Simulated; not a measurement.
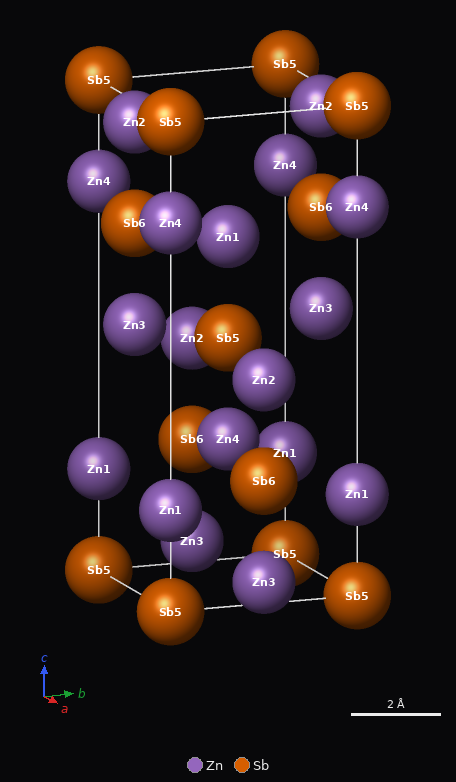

The structure (spheres-only view of the cell 2 times as large as that of the calculation, set on its symmetry axes, seen slightly off an axis; atoms are numbered from 1 in the order of the input).

## Single-point calculation, with input and output: Zn₂Sb

Zn₂Sb (I4₁/amd, 6 atoms in the cell), computed with DFT PBE, scalar-relativistic, plane waves, PAW, no spin polarisation.

The structure was made by swapping elements on the sites of another compound; it need not be a known phase. It belongs to a series of runs on one base structure; here: anti-anatase type (I4_1/amd, No. 141). Figures and captions count atoms from 1; the log counts them from 0 in places.

**The program's output**
```
basis.fft_grid_basis auto: the FFT boxes are laid along the combinations [[1, 0, 1], [0, 1, 1], [0, 0, 1]] of the cell's own vectors, 4.533, 4.533 and 6.537 Å long. The dense box has 32×32×45 points. Along the cell's own vectors, as sized, it would have 45×45×45, 1.98 times as many. Of the 16 symmetry operations that the crystal satisfies within crystal.symmetry.tolerance (time reversal apart; of a slab, those that keep its plane) the dense box along the cell's own vectors carries 16, and the one as laid loses 12 of those. basis.fft_grid_basis: typed keeps the cell's own vectors: state it where this run's energies or levels are differenced outside the engine with another run's, or held beside a run that keeps those vectors.
Engine: dft, x86_64-unknown-linux-gnu
Pseudopotentials: kind: paw
Pseudopotential: Zn, paw, valence charge 12, recommended cutoff 420 eV (normal), Zn.paw
Pseudopotential: Sb, paw, valence charge 15, recommended cutoff 420 eV (normal), Sb.paw
Functional definition: PBE
  parameter kappa = 0.804
  parameter beta = 0.06672455060314922
  exchange = pbe_x(kappa = kappa, mu = beta*pi^2/3)
  correlation = pbe_c(beta = beta)
Crystal: 6 atoms, lattice volume = 117.044 Å³
Basis set: ecut = 420 eV, 2299 PW (Γ), FFT grids on a1+a3, a2+a3, a3, exchange–correlation on 64×64×90 points (8 copies of the dense FFT grid, shifted against one another)
Bands: 47, of which v1, the nominal top of the filled ones, is band 39 counted from 1 (38 counted from 0)
Symmetry: 16 space group operations
Space group: I41/amd (ITA 141), of the structure as read, at distance tolerance 4.9e-5 Å
k-points: 30 of 216
Non-local potential: Zn, projectors of the file, l = 0: 2, l = 1: 2, l = 2: 3, l = 3: 1
Non-local potential: Sb, projectors of the file, l = 0: 2, l = 1: 2, l = 2: 2, l = 3: 2
PAW form: soft (Blöchl's): semilocal exchange-correlation on the pseudo side does not see the compensation charge
PAW one-centre angular grid: Zn, 590 points (default); XC on 64 Gauss nodes
PAW one-centre angular grid: Sb, 590 points (default); XC on 64 Gauss nodes
Initial density: superposition of atomic densities (neutral atoms: chi_scale 0, normalization atom), corrected by the library's trained network
Initial wavefunctions: pseudopotential atomic-orbital guess
Functional: x = pbe(κ = 0.804, μ = 0.2195149727645171), c = pbe(β = 0.06672455060314922)
SCF iter   1: F=—  HF=-26236.661491 eV  |F-HF|=—  |Δ(HF+E_count)|=         —  Δρ=2.69e-3  dr2=1.65e-2  ethr=1.77e-3  ⟨swp⟩=8.9  Hψ=6668  notcnv=0  defer=9
preconditioner: auto → LDOS  [insulator: Δε(μ)=0.101 eV  Ē_g=16.717 eV  σ=0.100 eV  W_gap=0.52  n_scr=32 (ndim 8)  ℏωp=30.3 eV  f_vac=0.059  D(μ)=1.98/eV (n_scr^D=10)  ε∞_Penn≈4.3  β→1.0]
SCF iter   2: F=—  HF=-26236.661071 eV  |F-HF|=—  |Δ(HF+E_count)|=   4.20e-4  Δρ=1.12e-3  dr2=2.03e-3  ethr=2.12e-5  ⟨swp⟩=2.2  Hψ=2851  notcnv=0  defer=22
SCF iter   3: F=—  HF=-26236.660480 eV  |F-HF|=—  |Δ(HF+E_count)|=   5.92e-4  Δρ=3.21e-4  dr2=1.67e-4  ethr=2.61e-6  ⟨swp⟩=2.0  Hψ=2529  notcnv=0  defer=9
automatic band count: iteration 3 solves 46 bands in place of 47: the levels show a gap, and the empty bands left out lie too high to hold charge; the band table lists the bands solved (type scf.n_extra_bands for more)
SCF iter   4: F=—  HF=-26236.660442 eV  |F-HF|=—  |Δ(HF+E_count)|=   3.75e-5  Δρ=1.57e-4  dr2=1.70e-5  ethr=2.14e-7  ⟨swp⟩=2.0  Hψ=2225  notcnv=0  defer=9
SCF iter   5: F=—  HF=-26236.660417 eV  |F-HF|=—  |Δ(HF+E_count)|=   2.54e-5  Δρ=8.21e-5  dr2=5.59e-6  ethr=2.18e-8  ⟨swp⟩=2.0  Hψ=2223  notcnv=0  defer=9
SCF iter   6: F=—  HF=-26236.660415 eV  |F-HF|=—  |Δ(HF+E_count)|=   1.36e-6  Δρ=2.79e-5  dr2=8.07e-7  ethr=7.16e-9  ⟨swp⟩=2.0  Hψ=2077  notcnv=0  defer=9
SCF iter   7: F=-26236.660415 eV  HF=-26236.660415 eV  |F-HF|=3.27e-8  |Δ(HF+E_count)|=   9.00e-8  Δρ=6.01e-6  dr2=4.47e-8  ethr=1.28e-10  ⟨swp⟩=6.9  Hψ=6625  notcnv=0
SCF 1 converged in 7 iterations: F = -26236.660415 eV  dr2 = 4.47e-8
  greatest PAW one-centre occupation: 0.996 electrons in one spin orbital (limit 2), on the Sb atom at site 5 (counted from 0), in its partial waves of l = 2
SCF converged after 7 iterations
Free energy (F): -26236.660415 eV
Harris-Foulkes:  -26236.660415 eV  (|F-HF|=3.27e-8)
Internal energy: -26236.650363 eV  (E = F + TS)
E sigma→0 (E₀):  -26236.655389 eV
Entropy (-TS):   -0.010052 eV (-1.675 meV/atom)
Fermi energy:    11.330170 eV
--- Per-component energies (eV) ---
  E_band       = -161.613243
  E_kinetic    = 969.312397
  E_local      = -10939.737037  (includes V_loc(G=0)·N_el)
  E_nonlocal   = 3174.033140
  E_hartree    = 4804.736692
  E_xc         = -841.045126
  E_vxc        = -420.536273  (∫ρ·V_xc dr)
  E_paw        = -16449.686094  (= ΣΔE_a)
  E_vpaw       = -2554.137281  (= ΣTr[D̂ρ^β])
  E_aug_tail   = -0.001403  (compensation charges beyond the density's cutoff)
  E_ewald      = -6954.262933
  E_smearing   = -0.010052  (= −TS)
  E_closure    = 0.000000  (closes the sum)
  Σ components = -26236.660415   (vs F -26236.660415, Δ=0.00e0)
--- Forces (eV/Å), atoms counted from 1 ---
  atom   1  Zn     0.00000000    -0.00000000     1.75612205
  atom   2  Zn     0.00000000     0.00000000     1.75612205
  atom   3  Zn    -0.00000000     0.00000000    -1.75612205
  atom   4  Zn     0.00000000     0.00000000    -1.75612205
  atom   5  Sb     0.00000000     0.00000000     0.00000000
  atom   6  Sb     0.00000000     0.00000000     0.00000000
  max |Σ_I F_I| component: 4.44e-16 eV/Å
--- Stress (GPa, compression-positive) ---
       42.951768      -0.000000      -0.000000
       -0.000000      42.951768       0.000000
        0.000000      -0.000000      49.580214
  P = ⅓ Tr σ = 45.1613 GPa (451.613 kbar)
--- Band table (eV; the first three rows and the last of 30) ---
  k-point 0: bands = ["-18.5452", "-18.5369", "-18.4950", "-18.4946", "-18.4129", "-18.4129", "-18.4080", "-18.3998", "-18.3864", "-18.3864", "-2.8173", "-0.8614", "2.1663", "2.2906", "2.4203", "2.4203", "2.5545", "2.6276", "2.6276", "2.7551", "2.7666", "2.7702", "2.8901", "2.9038", "2.9038", "2.9176", "2.9176", "2.9193", "2.9506", "3.0177", "3.0221", "4.0259", "4.3347", "6.7896", "6.7896", "7.9606", "7.9606", "8.9390", "9.8861", "11.1568", "11.2169", "14.0528", "15.7629", "15.7629", "16.2899", "16.2899"]
  k-point 1: bands = ["-18.5392", "-18.5316", "-18.4947", "-18.4936", "-18.4122", "-18.4121", "-18.4060", "-18.4001", "-18.3888", "-18.3888", "-2.5244", "-0.7149", "1.9501", "2.1243", "2.4502", "2.4572", "2.4584", "2.5593", "2.6836", "2.7031", "2.7372", "2.8073", "2.8366", "2.8795", "2.9081", "2.9279", "2.9357", "2.9556", "2.9879", "3.0151", "3.0292", "4.0125", "4.3247", "5.7913", "6.1139", "7.0510", "7.4004", "10.6241", "11.5285", "12.7367", "12.8773", "13.1529", "13.2039", "14.3852", "16.0241", "16.2472"]
  k-point 2: bands = ["-18.5263", "-18.5214", "-18.4935", "-18.4920", "-18.4098", "-18.4093", "-18.4020", "-18.4018", "-18.3953", "-18.3939", "-1.7235", "-0.4557", "1.6577", "2.0895", "2.1333", "2.1500", "2.2777", "2.5328", "2.5753", "2.6327", "2.7181", "2.7715", "2.7959", "2.8196", "2.8841", "2.9179", "2.9547", "2.9560", "2.9829", "3.0201", "3.1910", "3.2968", "4.7568", "5.0246", "6.0451", "6.1993", "7.4448", "10.5416", "10.7530", "11.6789", "14.1484", "14.4918", "15.5387", "15.5771", "16.0184", "16.4155"]
  k-point 29: bands = ["-18.5436", "-18.5436", "-18.4922", "-18.4922", "-18.4194", "-18.4194", "-18.4039", "-18.4039", "-18.3799", "-18.3799", "-1.9985", "-1.9985", "2.1563", "2.1563", "2.3962", "2.3962", "2.6342", "2.6342", "2.6436", "2.6436", "2.7828", "2.7828", "2.8834", "2.8834", "2.9744", "2.9744", "2.9949", "2.9949", "3.0101", "3.0101", "3.0249", "3.0249", "5.9728", "5.9728", "8.2415", "8.2415", "9.3742", "9.3742", "9.3945", "9.3945", "13.0981", "13.0981", "13.9295", "13.9295", "14.9344", "14.9344"]
```

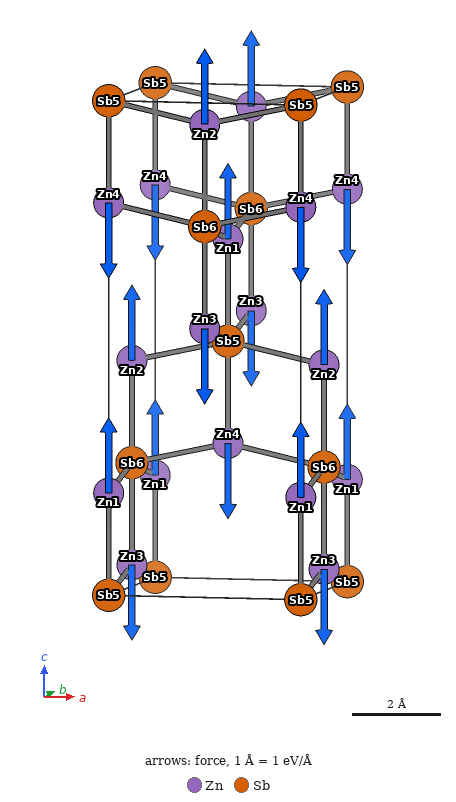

Forces on the atoms as blue arrows (ball-and-stick view of the cell 2 times as large as that of the calculation, set on its symmetry axes, seen at an oblique angle; atoms are numbered from 1 in the order of the input). The largest act on all 4 Zn atoms (1.76 eV/Å). The geometry is not a stationary point of this energy.

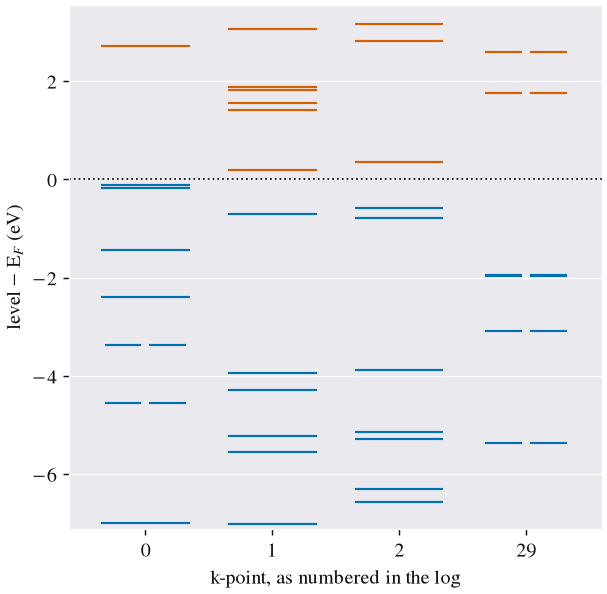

Kohn–Sham levels near the Fermi level (dotted) at the few k-points that the log prints; levels within 0.02 eV of each other stand side by side. The system is metallic on the full mesh.

This output came from the following input.

**Input file**
```yaml
crystal:
  lattice:
    - [-2.2663687932, 2.2663687932, 5.6967589692]
    - [2.2663687932, -2.2663687932, 5.6967589692]
    - [2.2663687932, 2.2663687932, -5.6967589692]
  atoms:
    - { symbol: Zn, position: [0.2066, 0.2066, 0.0] }
    - { symbol: Zn, position: [0.9566, 0.4566, 0.5] }
    - { symbol: Zn, position: [0.5434, 0.0434, 0.5] }
    - { symbol: Zn, position: [0.7934, 0.7934, 0.0] }
    - { symbol: Sb, position: [0.0, 0.0, 0.0] }
    - { symbol: Sb, position: [0.75, 0.25, 0.5] }
basis:
  ecutwfc: 420
kpoints:
  mp_grid: { grid: [6, 6, 6] }
hamiltonian:
  xc: pbe
scf:
  occupations: { method: gaussian, width: 0.1 }
  lower_state_search: "off"
output:
  forces: true
  stress: true
  eigenvalues: true
```

Launched with:
```bash
dft run input.yaml --threads 1 --pin off --max-ram 2560MiB --backend cpu --events-out ev --progress --plain --runs-dir out
```

**Results in brief**

- outcome: converged
- space group (tolerance 0.01 Å): I4₁/amd (141)
- electrons treated: 78
- free energy: −26236.6604 eV
- Fermi energy: 11.330 eV
- gap on the k-point mesh: none (metallic)
- pressure: 45.16 GPa
- largest force (length of the vector): 1.756 eV/Å
- hardware: 1 thread of Intel Xeon (Granite Rapids), 192 GiB of memory available, shared host
- wall time: 5.4 s
- peak memory: 0.5 GiB

**Remarks**

The cell is under a pressure of 45 GPa at this level, so it is not at its equilibrium volume.
